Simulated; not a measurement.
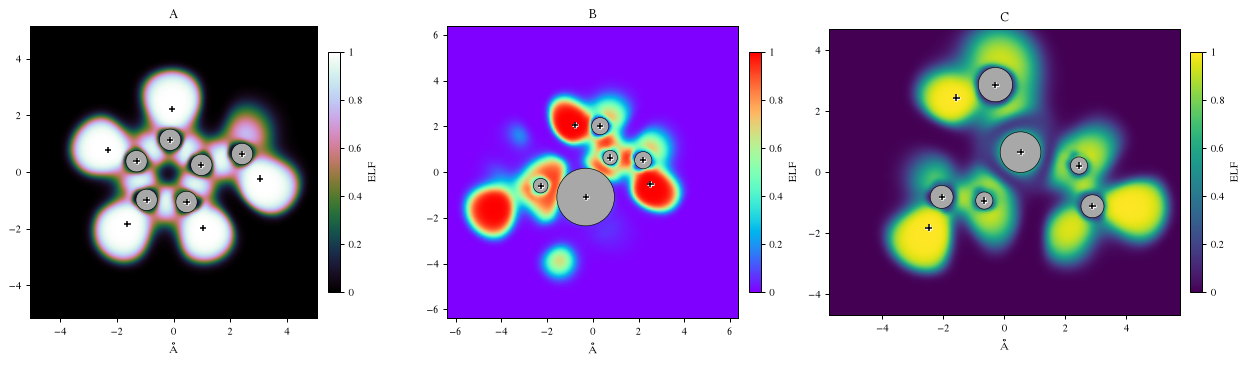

The electron localisation function of 3 systems, each on a plane through atoms (crosses mark nuclei in the plane; grey discs cover the cores).

These are results of RKS PBE0-D4/def2-TZVPP, not measurements.

System 1: C13H17FTi (SMILES C[C]12[CH]3[CH]4[CH]5[CH]1[Ti]45321678([CH3])([F])[CH]2[CH]1[CH]6[C]7(C)[CH]28), the plane of atoms C10, C11 and C12. Geometry: PBE0-D4/def2-TZVP.

```xyz
32

C    -3.2182    0.2134   -1.0389
C    -1.9172    0.9253   -1.1453
C    -0.8764    0.6426   -2.0549
C     0.1800    1.5610   -1.8331
C    -0.1845    2.3751   -0.7522
C    -1.4715    1.9741   -0.3239
Ti    0.0542    0.1503    0.0641
C     0.6455    1.3464    1.7572
F    -1.2874   -0.6961    0.9617
C     2.2697   -0.3513   -0.6247
C     1.4106   -1.2053   -1.3448
C     0.7878   -2.0675   -0.4249
C     1.2737   -1.7766    0.8697
C     0.8664   -2.4472    2.1335
C     2.1849   -0.7107    0.7362
H    -4.0348    0.8564   -1.3792
H    -3.4163   -0.0759   -0.0056
H    -3.2249   -0.6898   -1.6508
H    -0.9097   -0.1206   -2.8183
H     1.1034    1.6130   -2.3881
H     0.4127    3.1591   -0.3140
H    -2.0093    2.3751    0.5222
H    -0.1672    2.0276    2.0157
H     0.8026    0.6650    2.5972
H     1.5564    1.9320    1.6106
H     2.8855    0.4343   -1.0352
H     1.2462   -1.1897   -2.4107
H     0.0286   -2.8006   -0.6575
H     1.2377   -1.9038    3.0036
H    -0.2214   -2.5036    2.2060
H     1.2656   -3.4644    2.1794
H     2.7274   -0.2479    1.5451
```

System 2: C2H7InO2S, the plane of atoms O2, In3 and S4. Geometry: PBE0-D4/def2-TZVP; core potentials replace the inner electrons of In.

```xyz
13

C     0.7896   -1.9755    1.8040
O     1.2439   -1.8353    0.4777
In    0.6229   -0.3555   -0.6581
S     1.4249    0.0214   -2.8474
O    -0.7708    0.7747    0.1827
C    -1.3532    1.8595   -0.4886
H     1.3406   -1.3235    2.4932
H     0.9592   -3.0117    2.1147
H    -0.2791   -1.7593    1.9225
H     0.6187    1.0855   -3.0113
H    -2.1236    2.2937    0.1576
H    -1.8420    1.5700   -1.4297
H    -0.6309    2.6559   -0.7173
```

System 3: C6H18BrHfN3, the plane of atoms C7, N6 and C8. Geometry: PBE0-D4/def2-TZVP; core potentials replace the inner electrons of Hf.

```tsv
atom	x (Å)	y (Å)	z (Å)
C	-1.5202	-2.5910	0.2923
N	-1.3777	-1.1753	0.5630
C	-2.1023	-0.7730	1.7432
Hf	-0.2882	-0.0800	-0.7562
Br	-1.1956	-0.3326	-3.1407
N	-0.3484	1.8579	-0.1495
C	-1.6271	2.5352	-0.2117
C	0.7057	2.7298	0.3074
N	1.6407	-0.7060	-0.6350
C	2.2465	-1.7233	0.1883
C	2.5952	-0.0948	-1.5367
H	-1.1263	-3.2032	1.1164
H	-2.5708	-2.8723	0.1366
H	-0.9748	-2.8770	-0.6162
H	-3.1778	-0.9827	1.6496
H	-1.7436	-1.3059	2.6358
H	-1.9800	0.2970	1.9233
H	-1.6002	3.3942	-0.8963
H	-1.9403	2.9021	0.7765
H	-2.4144	1.8620	-0.5744
H	0.4993	3.1149	1.3165
H	0.8273	3.5999	-0.3542
H	1.6577	2.1960	0.3437
H	1.5063	-2.1686	0.8563
H	2.6858	-2.5279	-0.4193
H	3.0527	-1.3089	0.8109
H	3.4105	0.4002	-0.9895
H	2.1150	0.6661	-2.1650
H	3.0449	-0.8328	-2.2152
```

**Which map belongs to which system?**

Panel A is system 1, C13H17FTi: the plane holds C and H. C–C (1.41 Å): the ELF peaks at about 0.95 between the atoms: a covalent bond. Panel B is system 3, C6H18BrHfN3: the plane holds Hf, N, C and H. C–N (1.45 Å): the ELF peaks at about 0.90 between the atoms: a covalent bond. Panel C is system 2, C2H7InO2S: the plane holds C, O, In, S and H. C–O (1.40 Å): the ELF peaks at about 0.85 between the atoms (a polar covalent bond).

Timing: 3 timed runs behind this (PBE0-D4/def2-TZVPP single point; inputs of 13 to 32 atoms) took 2.6 to 4.6 s of wall time each, on one NVIDIA H100 GPU, with 2 to 11 threads of AMD EPYC 7R13. Launch command of the longest: `dft run in.yaml --threads 11 --pin off --events-out ev --progress --plain --max-ram 110592MiB --backend cuda --devices 0, --max-vram 75GiB`. The hosts and some GPUs were shared, so the times are rough. The program was a development build.
